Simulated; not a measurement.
## Electron–phonon scattering in NbZnAu in the AlB2 type

Aim: how strongly do electrons couple to phonons in NbZnAu in the AlB2 type, and what resistivity does that give?

Method: DFT PBE, scalar-relativistic, plane waves, PAW; PAW set soft_1.

The structure was built from a prototype and need not be the compound's stable phase.

### 1. The structure

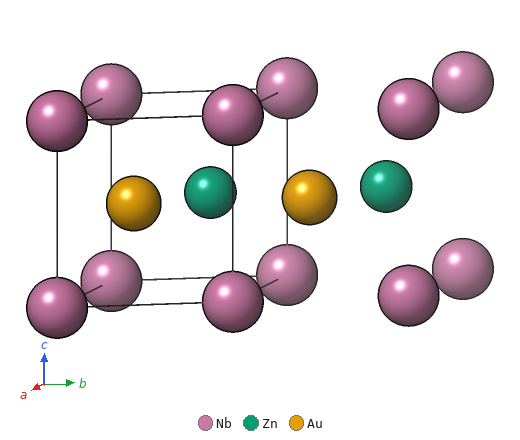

The starting structure, seen slightly off an axis (niobium pink, zinc teal, gold orange). 1×2×1 cells are drawn. Some periodic images of atoms are drawn too.

As a file:

```cif
data_structure
_symmetry_space_group_name_H-M 'P-6m2'
_symmetry_Int_Tables_number 187
_cell_length_a 3.8045
_cell_length_b 3.8045
_cell_length_c 3.9947
_cell_angle_alpha 90.000
_cell_angle_beta 90.000
_cell_angle_gamma 120.000
_cell_volume 50.07
loop_
_atom_site_label
_atom_site_type_symbol
_atom_site_symmetry_multiplicity
_atom_site_Wyckoff_symbol
_atom_site_fract_x
_atom_site_fract_y
_atom_site_fract_z
_atom_site_occupancy
Nb1 Nb 1 a 0.00000 0.00000 0.00000 1
Zn1 Zn 1 d 0.33333 0.66667 0.50000 1
Au1 Au 1 f 0.66667 0.33333 0.50000 1
```

### 2. Rough relaxation

The start is far from rest, so a relaxation with loose thresholds does the first part.

Input file input.yaml:

```yaml
crystal:
  lattice:
    - [3.80449, 0.0, 0.0]
    - [-1.90225, 3.29479, 0.0]
    - [0.0, 0.0, 3.99472]
  atoms:
    - { symbol: Nb, position: [0.0, 0.0, 0.0] }
    - { symbol: Zn, position: [0.33333333, 0.66666667, 0.5] }
    - { symbol: Au, position: [0.66666667, 0.33333333, 0.5] }
kpoints:
  mp_grid: { grid: [6, 6, 6] }
hamiltonian:
  xc: pbe
  pseudopotentials: { kind: paw, paw: { folder: soft_1 } }
scf:
  occupations: { method: gaussian, width: 0.1 }
output:
  forces: true
  stress: true
  eigenvalues: true
relax:
  adjacent_minimum: "off"
  f_tol: 0.05
  max_steps: 80
  cell: { stress_tol: 0.5 }
```

Started as:

```
dft run input.yaml --threads 4 --pin off --max-ram 12288MiB --backend cpu --events-out ev --progress --plain --runs-dir out
```

Numbers of over 12 decimals in the logs are rounded to 6 here.

The program printed:

```text
The last accepted step is kept in <dir> (removed where the run ends without a failure and the disk answers)
Engine: dft, x86_64-unknown-linux-gnu
Pseudopotentials: kind: paw
Pseudopotential: Nb, paw, valence charge 13, recommended cutoff 420 eV (normal), soft_1/Nb.paw
Pseudopotential: Zn, paw, valence charge 12, recommended cutoff 420 eV (normal), soft_1/Zn.paw
Pseudopotential: Au, paw, valence charge 19, recommended cutoff 420 eV (normal), soft_1/Au.paw
Functional definition: PBE
  parameter kappa = 0.804
  parameter beta = 0.066725
  exchange = pbe_x(kappa = kappa, mu = beta*pi^2/3)
  correlation = pbe_c(beta = beta)
Crystal: 3 atoms, lattice volume = 50.074 Å³
Basis set: ecut = 420 eV, 985 PW (Γ), exchange–correlation on 54×54×54 points (8 copies of the dense FFT grid, shifted against one another)
Bands: 27, of which v1, the nominal top of the filled ones, is band 22 counted from 1 (21 counted from 0)
Symmetry: 12 space group operations
Space group: P-6m2 (ITA 187), of the structure as read, at distance tolerance 3.7e-5 Å
k-points: 28 of 216 (time reversal used)
Non-local potential: Nb, projectors of the file, l = 0: 3, l = 1: 2, l = 2: 2, l = 3: 1
Non-local potential: Zn, projectors of the file, l = 0: 2, l = 1: 2, l = 2: 3, l = 3: 1
Non-local potential: Au, projectors of the file, l = 0: 3, l = 1: 2, l = 2: 2, l = 3: 1
PAW form: soft (Blöchl's): semilocal exchange-correlation on the pseudo side does not see the compensation charge
PAW one-centre angular grid: Nb, 590 points (default); XC on 64 Gauss nodes
PAW one-centre angular grid: Zn, 590 points (default); XC on 64 Gauss nodes
PAW one-centre angular grid: Au, 590 points (default); XC on 64 Gauss nodes
Initial density: superposition of atomic densities (chi_scale 0.1, normalization cell, long waves kept (reshape's long-wave potential 0.00 eV rms))
Initial wavefunctions: pseudopotential atomic-orbital guess
Functional: x = pbe(κ = 0.804, μ = 0.219515), c = pbe(β = 0.066725)
SCF iter   1: F=—  HF=-21026.005176 eV  |F-HF|=—  |Δ(HF+E_count)|=         —  Δρ=2.08e-1  dr2=3.56e1  ethr=3.10e-3  ⟨swp⟩=4.9  Hψ=3181  notcnv=0
preconditioner: auto → Kerker (q_TF=auto, 2.670 Å⁻¹)  [metal: Δε(μ)=0.052 eV  Ē_g=7.860 eV  σ=0.100 eV  W_gap=0.28  n_scr=20 (ndim 8)  ℏωp=27.8 eV  f_vac=0.000  D(μ)=4.69/eV (n_scr^D=58)]
SCF iter   2: F=—  HF=-21021.909236 eV  |F-HF|=—  |Δ(HF+E_count)|=    4.10e0  Δρ=1.02e-1  dr2=9.77e0  ethr=3.10e-3  ⟨swp⟩=2.8  Hψ=1708  notcnv=0  defer=9
SCF iter   3: F=—  HF=-21020.353528 eV  |F-HF|=—  |Δ(HF+E_count)|=    1.56e0  Δρ=3.17e-2  dr2=1.03e0  ethr=3.10e-3  ⟨swp⟩=2.8  Hψ=1482  notcnv=0  defer=11
SCF iter   4: F=—  HF=-21020.172661 eV  |F-HF|=—  |Δ(HF+E_count)|=   1.81e-1  Δρ=2.00e-2  dr2=3.20e-1  ethr=2.34e-3  ⟨swp⟩=2.1  Hψ=1484  notcnv=0  defer=13
SCF iter   5: F=—  HF=-21020.099543 eV  |F-HF|=—  |Δ(HF+E_count)|=   7.31e-2  Δρ=5.05e-3  dr2=9.58e-3  ethr=7.27e-4  ⟨swp⟩=2.1  Hψ=1454  notcnv=0  defer=13
SCF iter   6: F=—  HF=-21020.098984 eV  |F-HF|=—  |Δ(HF+E_count)|=   5.59e-4  Δρ=1.64e-3  dr2=2.57e-3  ethr=2.18e-5  ⟨swp⟩=2.0  Hψ=1122  notcnv=0  defer=13
SCF iter   7: F=—  HF=-21020.098589 eV  |F-HF|=—  |Δ(HF+E_count)|=   3.96e-4  Δρ=4.91e-4  dr2=1.05e-4  ethr=5.84e-6  ⟨swp⟩=2.0  Hψ=1014  notcnv=0  defer=13
SCF iter   8: F=—  HF=-21020.098569 eV  |F-HF|=—  |Δ(HF+E_count)|=   1.95e-5  Δρ=1.27e-4  dr2=6.71e-6  ethr=2.40e-7  ⟨swp⟩=2.0  Hψ=1108  notcnv=0  defer=13
SCF iter   9: F=—  HF=-21020.098581 eV  |F-HF|=—  |Δ(HF+E_count)|=   1.17e-5  Δρ=3.49e-5  dr2=8.14e-7  ethr=1.53e-8  ⟨swp⟩=2.0  Hψ=1084  notcnv=0  defer=13
SCF iter  10: F=-21020.098581 eV  HF=-21020.098581 eV  |F-HF|=2.12e-8  |Δ(HF+E_count)|=   1.26e-7  Δρ=1.12e-5  dr2=6.27e-8  ethr=2.27e-10  ⟨swp⟩=8.1  Hψ=3520  notcnv=0
SCF 1 converged in 10 iterations: F = -21020.098581 eV  dr2 = 6.27e-8
  greatest PAW one-centre occupation: 1.000 electrons in one spin orbital (limit 2), on the Au atom at site 2 (counted from 0), in its partial waves of l = 0
relax step   1: F+E_penalty+E_count = -21020.09858059 eV  Δ(F+E_penalty+E_count) = +0.000e0 eV  max|allowed force component| = 1.773e-16 eV/Å  Δτ_max = 0.0000 Å  P = +27.144 GPa  Ω = 50.074 Å³  (10 SCF iters, dr2 threshold 1.00e-7 eV, accepted)
Crystal: 3 atoms, lattice volume = 54.295 Å³
Basis set: ecut = 420 eV, 1081 PW (Γ), exchange–correlation on 54×54×54 points (8 copies of the dense FFT grid, shifted against one another)
Initial density: handed on by an earlier stage of this run
Initial wavefunctions: those handed on with the density
iter 1 solved again at ethr=3.24e-4 eV; its pass at ethr=3.10e-3 eV (dr2=1.43e-1 eV) is discarded
SCF iter   1: F=—  HF=-21021.084917 eV  |F-HF|=—  |Δ(HF+E_count)|=         —  Δρ=1.17e-2  dr2=1.45e-1  ethr=3.24e-4  ⟨swp⟩=1.0  Hψ=4201  notcnv=0
preconditioner: auto → Kerker (q_TF=auto, 2.634 Å⁻¹)  [metal: Δε(μ)=0.019 eV  Ē_g=7.640 eV  σ=0.100 eV  W_gap=0.11  n_scr=20 (ndim 8)  ℏωp=26.7 eV  f_vac=0.000  D(μ)=4.36/eV (n_scr^D=58)]
SCF iter   2: F=—  HF=-21021.059158 eV  |F-HF|=—  |Δ(HF+E_count)|=   2.58e-2  Δρ=5.48e-3  dr2=2.74e-2  ethr=3.24e-4  ⟨swp⟩=1.9  Hψ=955  notcnv=0
SCF iter   3: F=—  HF=-21021.053642 eV  |F-HF|=—  |Δ(HF+E_count)|=   5.52e-3  Δρ=2.50e-3  dr2=5.27e-3  ethr=6.23e-5  ⟨swp⟩=2.3  Hψ=1092  notcnv=0
SCF iter   4: F=—  HF=-21021.052726 eV  |F-HF|=—  |Δ(HF+E_count)|=   9.16e-4  Δρ=2.11e-3  dr2=1.42e-3  ethr=1.20e-5  ⟨swp⟩=2.1  Hψ=1211  notcnv=0
SCF iter   5: F=—  HF=-21021.052145 eV  |F-HF|=—  |Δ(HF+E_count)|=   5.81e-4  Δρ=4.42e-4  dr2=1.38e-4  ethr=3.23e-6  ⟨swp⟩=2.0  Hψ=1212  notcnv=0
SCF iter   6: F=—  HF=-21021.052128 eV  |F-HF|=—  |Δ(HF+E_count)|=   1.67e-5  Δρ=1.34e-4  dr2=1.24e-5  ethr=3.13e-7  ⟨swp⟩=2.1  Hψ=1136  notcnv=0
SCF iter   7: F=—  HF=-21021.052126 eV  |F-HF|=—  |Δ(HF+E_count)|=   1.87e-6  Δρ=3.76e-5  dr2=6.39e-7  ethr=2.81e-8  ⟨swp⟩=2.1  Hψ=1070  notcnv=0
SCF iter   8: F=-21021.052126 eV  HF=-21021.052126 eV  |F-HF|=7.20e-8  |Δ(HF+E_count)|=   1.90e-7  Δρ=2.04e-5  dr2=1.26e-7  ethr=6.82e-10  ⟨swp⟩=6.4  Hψ=3301  notcnv=0
SCF 2 converged in 8 iterations: F = -21021.052126 eV  dr2 = 1.26e-7
relax step   2: F+E_penalty+E_count = -21021.05212612 eV  Δ(F+E_penalty+E_count) = -9.535e-1 eV  max|allowed force component| = 4.318e-17 eV/Å  Δτ_max = 0.0000 Å  P = +6.205 GPa  Ω = 54.295 Å³  energy of the carried Pulay correction = -1.943e-3 eV  (8 SCF iters, dr2 threshold 3.00e-7 eV, accepted)
Crystal: 3 atoms, lattice volume = 54.222 Å³
Basis set: ecut = 420 eV, 1033 PW (Γ), exchange–correlation on 54×54×54 points (8 copies of the dense FFT grid, shifted against one another)
[...]
relax step   5: F+E_penalty+E_count = -21022.28278696 eV  Δ(F+E_penalty+E_count) = -3.393e-1 eV  max|allowed force component| = 5.744e-17 eV/Å  Δτ_max = 0.0000 Å  P = +0.258 GPa  Ω = 52.085 Å³  energy of the carried Pulay correction = -9.633e-4 eV  (8 SCF iters, dr2 threshold 3.00e-7 eV, accepted)
relax step   6: F+E_penalty+E_count = -21022.59686262 eV  Δ(F+E_penalty+E_count) = -3.141e-1 eV  max|allowed force component| = 9.888e-17 eV/Å  Δτ_max = 0.0000 Å  P = +0.867 GPa  Ω = 50.624 Å³  energy of the carried Pulay correction = -2.862e-4 eV  (8 SCF iters, dr2 threshold 3.00e-7 eV, accepted)
relax step   7: F+E_penalty+E_count = -21022.80751911 eV  Δ(F+E_penalty+E_count) = -2.107e-1 eV  max|allowed force component| = 9.329e-17 eV/Å  Δτ_max = 0.0000 Å  P = +2.692 GPa  Ω = 49.135 Å³  energy of the carried Pulay correction = +4.245e-4 eV  (6 SCF iters, dr2 threshold 3.00e-7 eV, accepted)
relax step   8: F+E_penalty+E_count = -21022.83420280 eV  Δ(F+E_penalty+E_count) = -2.668e-2 eV  max|allowed force component| = 6.129e-17 eV/Å  Δτ_max = 0.0000 Å  P = +3.171 GPa  Ω = 48.623 Å³  energy of the carried Pulay correction = +6.724e-4 eV  (6 SCF iters, dr2 threshold 3.00e-7 eV, accepted)
relax step   9: F+E_penalty+E_count = -21022.83212440 eV  Δ(F+E_penalty+E_count) = +2.078e-3 eV  max|allowed force component| = 7.324e-17 eV/Å  Δτ_max = 0.0000 Å  P = -3.366 GPa  Ω = 50.568 Å³  energy of the carried Pulay correction = -2.674e-4 eV  (6 SCF iters, dr2 threshold 3.00e-7 eV, rejected (line search))
relax step  10: F+E_penalty+E_count = -21022.84315374 eV  Δ(F+E_penalty+E_count) = -8.951e-3 eV  max|allowed force component| = 1.649e-16 eV/Å  Δτ_max = 0.0000 Å  P = +0.601 GPa  Ω = 49.366 Å³  energy of the carried Pulay correction = +3.090e-4 eV  (8 SCF iters, accepted)
relax step  11: F+E_penalty+E_count = -21022.84349145 eV  Δ(F+E_penalty+E_count) = -3.377e-4 eV  max|allowed force component| = 6.091e-17 eV/Å  Δτ_max = 0.0000 Å  P = -0.022 GPa  Ω = 49.562 Å³  energy of the carried Pulay correction = +2.142e-4 eV  (6 SCF iters, dr2 threshold 3.00e-7 eV, accepted)
relax step  12: F+E_penalty+E_count = -21022.87674943 eV  Δ(F+E_penalty+E_count) = -3.326e-2 eV  max|allowed force component| = 1.103e-16 eV/Å  Δτ_max = 0.0000 Å  P = +1.168 GPa  Ω = 49.562 Å³  stress off target by 1.76e0 GPa  SCF on the basis re-selected at this cell (its energy is not comparable with the rows above)  (6 SCF iters)
relax step  13: F+E_penalty+E_count = -21022.87968857 eV  Δ(F+E_penalty+E_count) = -2.939e-3 eV  max|allowed force component| = 1.985e-16 eV/Å  Δτ_max = 0.0000 Å  P = +0.213 GPa  Ω = 49.826 Å³  energy of the carried Pulay correction = -1.357e-4 eV  (6 SCF iters, dr2 threshold 3.00e-7 eV, accepted)
iter 1 solved again at ethr=3.92e-7 eV; its pass at ethr=3.10e-3 eV (dr2=1.72e-4 eV) is discarded
SCF iter   1: F=—  HF=-21022.879804 eV  |F-HF|=—  |Δ(HF+E_count)|=         —  Δρ=9.78e-5  dr2=1.44e-7  ethr=3.92e-7  ⟨swp⟩=3.0  Hψ=5002  notcnv=0
eigensolver tolerance schedule: the retry pair's looser diagonalisation over-reported the residual by 1195.97 of it (diagonalisation noise at 0.18 of the residual, at the tolerance the schedule requests for it); recorded, not acted on — ethr = c·dr2/N_el stays at c = 1.0e-1
preconditioner: auto → none  [metal: Δε(μ)=0.086 eV  Ē_g=7.974 eV  σ=0.100 eV  W_gap=0.43  n_scr=8 (ndim 8)  ℏωp=27.8 eV  f_vac=0.000  D(μ)=2.28/eV (n_scr^D=26)]
SCF iter   2: F=—  HF=-21022.879815 eV  |F-HF|=—  |Δ(HF+E_count)|=   1.02e-5  Δρ=5.01e-5  dr2=6.46e-8  ethr=3.27e-10  ⟨swp⟩=2.4  Hψ=1330  notcnv=0
SCF iter   3: F=—  HF=-21022.879818 eV  |F-HF|=—  |Δ(HF+E_count)|=   3.27e-6  Δρ=1.19e-5  dr2=3.44e-8  ethr=1.47e-10  ⟨swp⟩=2.0  Hψ=1105  notcnv=0
iter 4 did not close the SCF: its close was put off for the readings that it lacked (scf_convergence_deferred on its scf_iter line)
SCF iter   4: F=-21022.879818 eV  HF=-21022.879818 eV  |F-HF|=1.99e-9  |Δ(HF+E_count)|=   1.84e-8  Δρ=1.30e-6  dr2=1.19e-10  ethr=7.81e-11  ⟨swp⟩=2.0  Hψ=1034  notcnv=0
iter 5 did not close the SCF: its close was put off for the readings that it lacked (scf_convergence_deferred on its scf_iter line)
SCF iter   5: F=-21022.879818 eV  HF=-21022.879818 eV  |F-HF|=3.64e-11  |Δ(HF+E_count)|=   1.98e-9  Δρ=2.37e-7  dr2=1.24e-11  ethr=1.00e-12  ⟨swp⟩=1.9  Hψ=867  notcnv=0
SCF iter   6: F=-21022.879818 eV  HF=-21022.879818 eV  |F-HF|=3.64e-12  |Δ(HF+E_count)|=  4.73e-11  Δρ=4.82e-8  dr2=7.08e-13  ethr=1.00e-12  ⟨swp⟩=1.4  Hψ=1678  notcnv=0
SCF 14 converged in 6 iterations: F = -21022.879818 eV  dr2 = 7.08e-13
relax step  14: F+E_penalty+E_count = -21022.87981798 eV  Δ(F+E_penalty+E_count) = -1.294e-4 eV  max|allowed force component| = 2.051e-16 eV/Å  Δτ_max = 0.0000 Å  P = +0.212 GPa  Ω = 49.826 Å³  stress off target by 3.36e-1 GPa  SCF on the basis re-selected at this cell (its energy is not comparable with the rows above)  (6 SCF iters)
basis re-selected at this cell: Δ(F+E_penalty+E_count) = -1.294e-4 eV, ΔP = -0.001 GPa vs the last step (what re-selecting the basis moved, of the pressure what is left beyond the Pulay correction that the steps carried, after the strain that the cell walked since its last selection, with what the two solves' SCF thresholds leave and, on support functions, any second-order correction that the steps lacked; it is no m [...]
SCF converged after 6 iterations
Free energy (F): -21022.879818 eV
Harris-Foulkes:  -21022.879818 eV  (|F-HF|=3.64e-12)
Internal energy: -21022.868408 eV  (E = F + TS)
E sigma→0 (E₀):  -21022.874113 eV
Entropy (-TS):   -0.011410 eV (-3.803 meV/atom)
Fermi energy:    17.223348 eV
--- Per-component energies (eV) ---
  E_band       = -248.896673
  E_kinetic    = 1094.968467
  E_local      = -4293.190388  (includes V_loc(G=0)·N_el)
  E_nonlocal   = 1005.821644
  E_hartree    = 1692.121214
  E_xc         = -460.423400
  E_vxc        = -514.555551  (∫ρ·V_xc dr)
  E_paw        = -14706.672396  (= ΣΔE_a)
  E_vpaw       = -926.184730  (= ΣTr[D̂ρ^β])
  E_aug_tail   = 0.001472  (compensation charges beyond the density's cutoff)
  E_ewald      = -5355.495021
  E_smearing   = -0.011410  (= −TS)
  E_closure    = 0.000000  (closes the sum)
  Σ components = -21022.879818   (vs F -21022.879818, Δ=0.00e0)
--- Forces (eV/Å), atoms counted from 1 ---
  atom   1  Nb     0.00000000     0.00000000    -0.00000000
  atom   2  Zn     0.00000000    -0.00000000     0.00000000
  atom   3  Au    -0.00000000     0.00000000    -0.00000000
  max |Σ_I F_I| component: 2.82e-16 eV/Å
--- Stress (GPa, compression-positive) ---
        0.336201       0.000000       0.000000
        0.000000       0.336201       0.000000
        0.000000       0.000000      -0.035579
  P = ⅓ Tr σ = 0.2123 GPa (2.123 kbar)
--- Band table (eV; the first three rows and the last of 28) ---
  k-point 0: bands = [... 18 lower, 13.1961, 15.1411, 15.1411, 15.3500, 19.6163, 19.6163, 19.6408, 22.3271, ... 1 higher]
  k-point 1: bands = [... 18 lower, 12.6004, 15.9523, 15.9523, 16.2303, 18.5953, 18.5953, 19.8940, 23.1345, ... 1 higher]
  k-point 2: bands = [... 18 lower, 12.8021, 17.1426, 17.1520, 17.1520, 17.7775, 17.7775, 20.7725, 21.3000, ... 1 higher]
  k-point 27: bands = [... 18 lower, 13.4827, 15.7474, 15.8334, 16.2320, 17.7578, 19.7054, 19.9997, 20.7383, ... 1 higher]
--- Relaxed structure (12 steps of the walk, 11 accepted, 2 SCFs on fresh bases) ---
  F+E_penalty+E_count = -21022.87981798 eV   max|allowed force component| = 2.051e-16 eV/Å   (the final SCF, on the basis selected at the relaxed cell)
  cell:  # Å, volume = 49.8263 Å³
    - [4.470150, 3.3918346909586373e-6, 0.0]
    - [-2.235078, 3.871262, 0.0]
    - [0.0, 0.0, 2.879278]
  atoms:
    - { symbol: Nb, position: [0, 0, 0.0] }
    - { symbol: Zn, position: [0.333333, 0.666667, 0.500000] }
    - { symbol: Au, position: [0.666667, 0.333333, 0.500000] }
```

Elapsed: 29 s, on 4 threads of Intel Xeon Platinum 8488C (Sapphire Rapids), shared host; peak memory 0.54 GiB; 1.7 min of CPU time.

Step by step:

```
step  energy less that of the first step (eV)  largest force component (eV/Å)  pressure (GPa)  volume (Å³)
   1                                   0.0000                          0.0000           27.14        50.07
   2                                  -0.9535                          0.0000            6.20        54.30
   3                                  -1.4220                          0.0000            2.00        54.22
   4                                  -1.8449                          0.0000            0.17        53.39
   5                                  -2.1842                          0.0000            0.26        52.09
   6                                  -2.4983                          0.0000            0.87        50.62
   7                                  -2.7089                          0.0000            2.69        49.13
   8                                  -2.7356                          0.0000            3.17        48.62
   9                                  -2.7335                          0.0000           -3.37        50.57
  10                                  -2.7446                          0.0000            0.60        49.37
  11                                  -2.7449                          0.0000           -0.02        49.56
 12*                                  -2.7782                          0.0000            1.17        49.56
  13                                  -2.7811                          0.0000            0.21        49.83
 14*                                  -2.7812                          0.0000            0.21        49.83
```

Relaxation steps marked * repeat the geometry before them on a plane-wave basis chosen anew for their cell, so energy and pressure can jump there. Relaxation step 9 was tried and not accepted.

The run keeps the 12 symmetry operations that it works with, so distortions that break them were not tested.

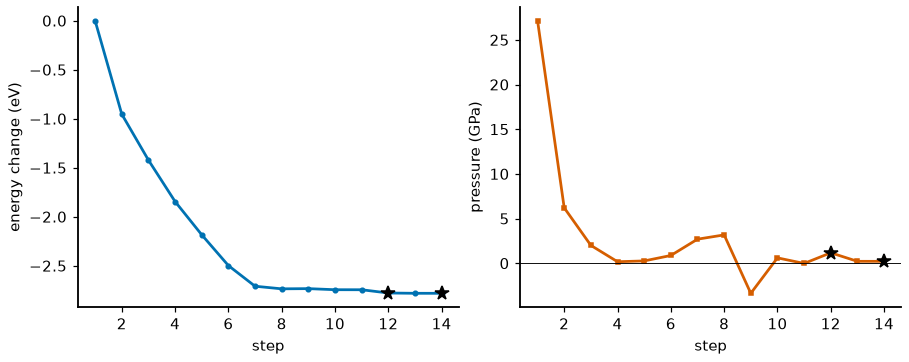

Energy and pressure along the relaxation. Stars mark steps on a basis chosen anew.

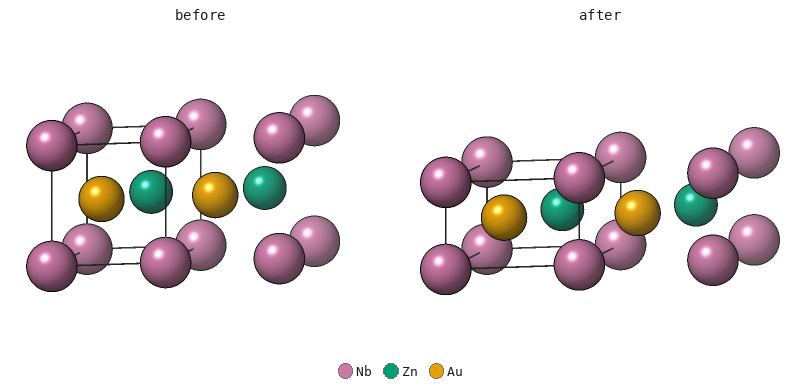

Before and after, at one scale.

```csv
cell as run,before,after,change
a (Å),3.804,4.470,+17.5 %
b (Å),3.804,4.470,+17.5 %
c (Å),3.995,2.879,-27.9 %
volume (Å³/atom),16.69,16.61,-0.5 %
```

Final coordinates:

```cif
data_structure
_symmetry_space_group_name_H-M 'P 1'
_symmetry_Int_Tables_number 1
_cell_length_a 4.4701
_cell_length_b 4.4701
_cell_length_c 2.8793
_cell_angle_alpha 90.000
_cell_angle_beta 90.000
_cell_angle_gamma 120.000
_cell_volume 49.83
loop_
_atom_site_label
_atom_site_type_symbol
_atom_site_fract_x
_atom_site_fract_y
_atom_site_fract_z
_atom_site_occupancy
Nb1 Nb 0.00000 0.00000 0.00000 1
Zn2 Zn 0.33333 0.66667 0.50000 1
Au3 Au 0.66667 0.33333 0.50000 1
```

Numbers from this step:

```yaml
pressure: 0.2123 GPa
volume_per_atom: 16.61 Å³/atom
metallic_on_mesh: yes
gap_on_the_k_mesh: 0 eV
```

The largest force is now zero by symmetry and the largest stress component 0.34 GPa.

(Continued in part 2 of 4.)

[Logs are printed without paths, hosts, clocks, repeated set-up lines and the standing remarks that a program may print on its own settings, such as how far it seeks lower states.]

[Hosts, paths, dates, database ids (printed as entryN), source tags and the programs' standing remarks are cut or masked in the printed files.]
